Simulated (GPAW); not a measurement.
# YSb: electron bands

A single layer of YSb with a hexagonal cell, flat; a = 5.052 Å in the plane. The plot shows bands calculated in GPAW with the PBE functional (a plane-wave cutoff of 450 eV). Dots are the computed points. Zero is the top of the valence band.

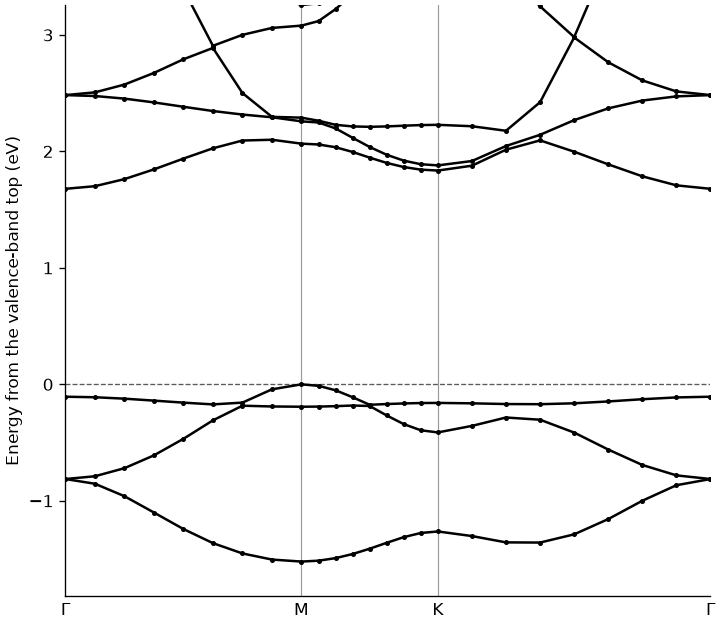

## Exercises

1. Where on the path does the valence band peak?
2. Where does the lowest empty state lie?
3. Is the gap on this path direct, and how large is it?

## Answers

1. At M.
2. At Γ.
3. Indirect, 1.68 eV; the smallest vertical gap is 1.79 eV.

PBE as a rule gives too small a gap, so the measured one is probably larger. Spin–orbit coupling is left out.

Wall times in the study that this comes from, which may hold more runs than are used here (GPAW, PBE, YSb, 2 atoms, cutoff 450 eV), all on 8 MPI ranks of Arm Neoverse V2, shared host:

| run | k-mesh | wall time |
| --- | --- | --- |
| SCF | 9×9×1 | 5.3 s |
| bands | – | 7.3 s |

Each time is that of one step. Some steps read the files of earlier runs, which need not all be listed here.
